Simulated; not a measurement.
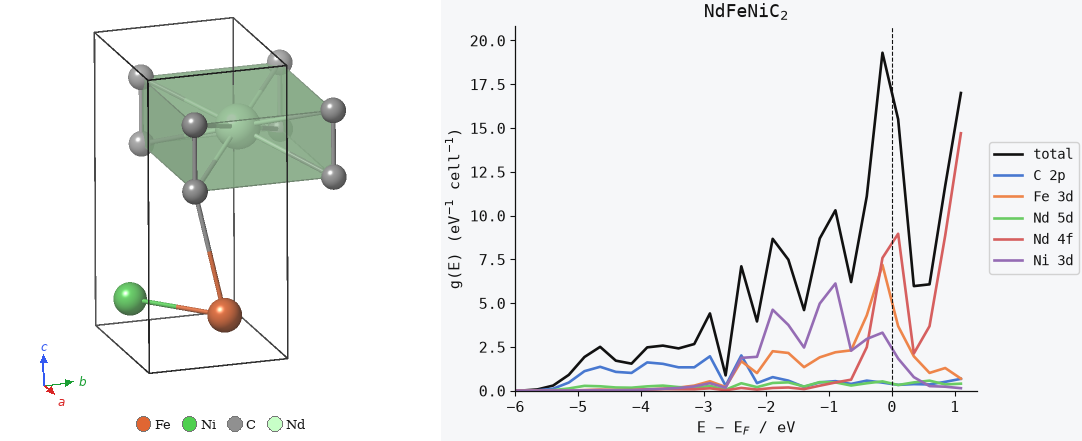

Describe the figure.

Density of states of NdFeNiC2 (interface cell), 5 atoms in the cell, beside the structure. Method: DFT with r2SCAN, PAW plane waves, no spin polarisation, 5×6×3 k mesh, 500 eV cutoff. Energies are counted from the Fermi level. The partial curves are projected on Löwdin-orthogonalised atomic shells.

It is a metal. The density of states at the Fermi level isn't well fixed here: it changes fast, and within 0.3 eV it runs from 7.9 to 19 per eV and cell. By projected weight, the states within 0.3 eV of the Fermi level are Nd 4f (50 %), Fe 3d (30 %) and Ni 3d (15 %). Over the range shown, the centre of the Fe 3d weight lies 0.7 eV below the Fermi level, and about 70 % of the shell is filled. The tallest peak in the window is at −0.2 eV; by projected weight it is Nd 4f (40 %), Fe 3d (35 %) and Ni 3d (15 %).

The open f shell carries no moment in this run, so this isn't likely the ground state. The atoms aren't at rest in this cell (largest force 3.4 eV/Å), so the relaxed material can differ. Spin-orbit coupling is left out, which matters for Nd.

Run time: the run behind this (5 atoms in its input) took 3.6 min of wall time on one thread (processor not recorded). The program was a development build.
